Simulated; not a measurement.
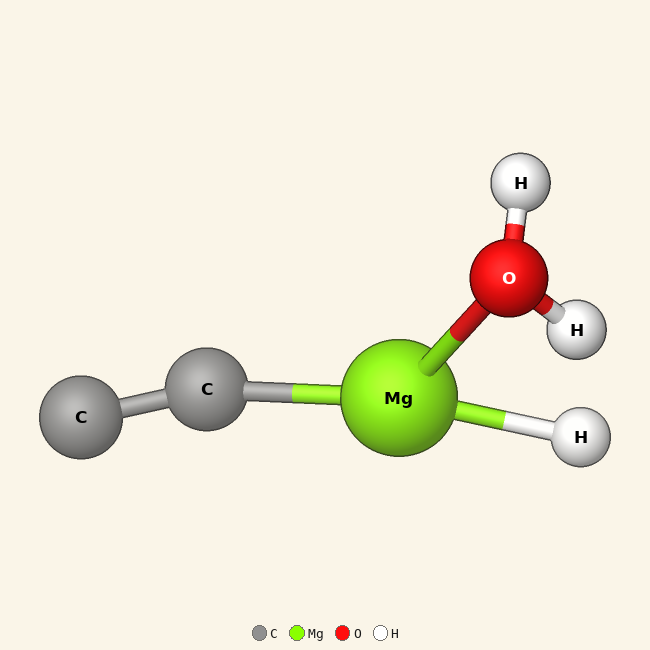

State: charge −1, singlet. Computed geometry: PBE-D4/def2-SVPD optimisation. No frequency run is at hand to confirm it as a minimum. Properties computed with RKS PBE-D4/def2-SVPD.

> Estimate the dispersion correction.

−11.3 kJ/mol.

The run behind this (7 atoms in its input) took 58 s on 2 threads of Arm Neoverse V2. The host was shared, and the program was a development build.
